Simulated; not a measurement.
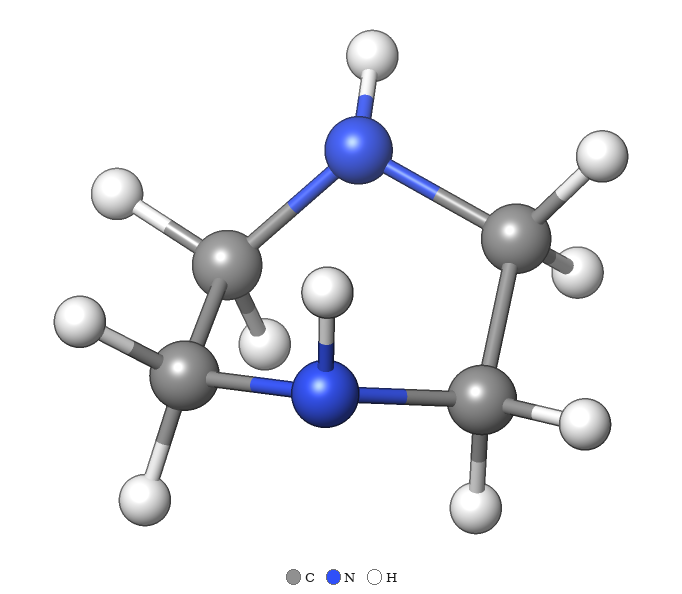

Starting geometry of the run.

Input:

```yaml
crystal:
  periodic: [false, false, false]
  atoms:
    - {symbol: C, position_ang: [-0.660468, 0.190501, 1.217171]}
    - {symbol: C, position_ang: [0.876098, 0.076300, 1.128368]}
    - {symbol: N, position_ang: [1.273009, 0.192448, -0.265915]}
    - {symbol: C, position_ang: [0.421606, -0.617412, -1.112792]}
    - {symbol: C, position_ang: [-0.969629, 0.042597, -1.145150]}
    - {symbol: N, position_ang: [-1.246249, 0.823814, 0.053027]}
    - {symbol: H, position_ang: [-1.105161, -0.805877, 1.306576]}
    - {symbol: H, position_ang: [-0.947929, 0.739342, 2.116774]}
    - {symbol: H, position_ang: [1.193586, -0.877044, 1.585287]}
    - {symbol: H, position_ang: [1.354135, 0.883054, 1.692866]}
    - {symbol: H, position_ang: [2.247251, -0.046581, -0.382403]}
    - {symbol: H, position_ang: [0.338755, -1.657899, -0.751013]}
    - {symbol: H, position_ang: [0.845867, -0.664098, -2.118383]}
    - {symbol: H, position_ang: [-1.051793, 0.709788, -2.005975]}
    - {symbol: H, position_ang: [-1.740727, -0.727882, -1.259149]}
    - {symbol: H, position_ang: [-0.828358, 1.738929, -0.059309]}
basis:
  gaussian: {orbitals: def2-SVP}
hamiltonian: {xc: {name: r2SCAN}}
md: {timestep: 0.5 fs, n_steps: 20, ensemble: nvt_langevin, temperature: 500, initial_velocities: maxwell_boltzmann, friction: 0.01, seed: 109}
```

Command:

```sh
dft run in.yaml --threads 2 --pin off --events-out ev --progress --plain --max-ram 32768MiB --backend cpu
```

Result (its end):

```
mean field -7280.29011588 eV, -267.5457270008 hartree, gradient 8.7e-6 eV, S^2 0.000000; 1 other end points of the search recorded, 0 dependent functions left out
the calculation of the forces begins
reference -7280.29012645 eV, -267.5457273890 hartree; 24, 24 occupied and 110, 110 virtual orbitals, 1556 factors
md step    20: t =    10.00 fs  T =   302.4 K  F+E_penalty+E_count = -7280.29011588 eV  E_kin = 0.625459 eV  (49 SCF iters)
Total energy: -7280.29012645 eV, -267.5457273890 hartree
Atom 0 at    -0.711549     0.190976     1.225289 Å, force     2.202851    -0.110557     0.223960 eV/Å
Atom 1 at     0.921291     0.069173     1.174435 Å, force    -1.847485     0.814905    -2.243681 eV/Å
Atom 2 at     1.226442     0.232435    -0.311662 Å, force     1.246054     0.449268     1.962065 eV/Å
Atom 3 at     0.424897    -0.630657    -1.109683 Å, force    -0.117960    -0.137904    -0.635788 eV/Å
Atom 4 at    -0.947162     0.017551    -1.148158 Å, force    -0.456936    -0.017066     0.912917 eV/Å
Atom 5 at    -1.244673     0.779758     0.056893 Å, force    -0.876945    -0.315143    -0.365424 eV/Å
Atom 6 at    -1.111021    -0.805351     1.416453 Å, force    -0.366823    -0.417586    -0.149447 eV/Å
Atom 7 at    -0.944708     0.795216     2.082938 Å, force    -0.383117     0.466973     0.791543 eV/Å
Atom 8 at     1.199544    -0.904468     1.593885 Å, force     0.439363    -0.277240     0.153338 eV/Å
Atom 9 at     1.340425     0.923099     1.736096 Å, force     0.269677    -0.286799    -0.127122 eV/Å
Atom 10 at     2.227705     0.178088    -0.485589 Å, force    -0.001303    -0.215067     0.017657 eV/Å
Atom 11 at     0.345064    -1.657468    -0.715984 Å, force     0.037271    -0.416627     0.203686 eV/Å
Atom 12 at     0.738466    -0.748608    -2.169958 Å, force     0.492285     0.194202     0.418537 eV/Å
Atom 13 at    -1.018470     0.700246    -1.990268 Å, force    -0.277625     0.086614    -0.480385 eV/Å
Atom 14 at    -1.662224    -0.805056    -1.189380 Å, force    -0.713853    -0.137413    -0.568092 eV/Å
Atom 15 at    -0.997261     1.751768    -0.020961 Å, force     0.354545     0.319440    -0.113764 eV/Å
Dipole moment:     0.275105    -0.034919     0.005134 e Å
```

The calculation finished and met its thresholds.

Cost: the run behind this (16 atoms in its input) took 81 s (wall time) on 2 threads of AMD EPYC 7R13. The host was shared, so the time is rough. The program was a development build.
